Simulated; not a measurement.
# C2H7B: the cost of one run

All numbers below are computed with an electronic-structure code (RHF/6-31G*).

### 1 The system as given

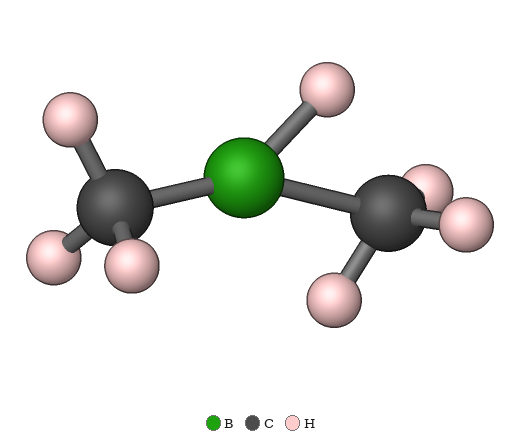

The starting structure, seen from a chosen angle (boron green, carbon dark grey, hydrogen pink).

Coordinates:

```xyz
10

B     0.0000    0.0000    0.0000
C     1.0599    0.0000    1.4549
H     0.0603   -0.3092    1.8254
H     1.8275   -0.7111    1.8254
H     1.2919    1.0203    1.8254
H     1.3894    0.0000   -0.0408
C    -1.3856    0.0000   -0.8000
H    -1.9458   -0.9305   -0.5708
H    -1.9898    0.8797   -0.4946
H    -1.1839    0.0508   -1.8903
```

### 2 A restrained relaxation towards end A

Springs on the bonds that form and break draw the guess towards this end; the thresholds are loose.

input.yaml

```yaml
crystal:
  periodic: [false, false, false]
  atoms:
    - { symbol: B, position_ang: [0.0, 0.0, 0.0] }
    - { symbol: C, position_ang: [1.0599, 0.0, 1.4549] }
    - { symbol: H, position_ang: [0.0603, -0.3092, 1.8254] }
    - { symbol: H, position_ang: [1.8275, -0.7111, 1.8254] }
    - { symbol: H, position_ang: [1.2919, 1.0203, 1.8254] }
    - { symbol: H, position_ang: [1.3894, 0.0, -0.0408] }
    - { symbol: C, position_ang: [-1.3856, 0.0, -0.8] }
    - { symbol: H, position_ang: [-1.9458, -0.9305, -0.5708] }
    - { symbol: H, position_ang: [-1.9898, 0.8797, -0.4946] }
    - { symbol: H, position_ang: [-1.1839, 0.0508, -1.8903] }
basis:
  gaussian: { orbitals: "6-31G*" }
hamiltonian:
  xc: hf
relax:
  f_tol: 0.15
  max_steps: 25
  restrain:
    - { distance: [1, 5], at: 2.31, k: 30.0 }
    - { distance: [0, 1], at: 1.6, k: 30.0 }
    - { distance: [0, 5], at: 1.19, k: 30.0 }
```

Launch:

```console
> dft run input.yaml --threads 1 --pin off --max-ram 2048MiB --backend cpu --events-out ev --progress --plain --runs-dir out
```

Q: Estimate wall time and peak memory on 1 thread of Intel Xeon 6975P-C (Granite Rapids), shared host.

About 5.4 s, with a peak of 0.12 GiB.
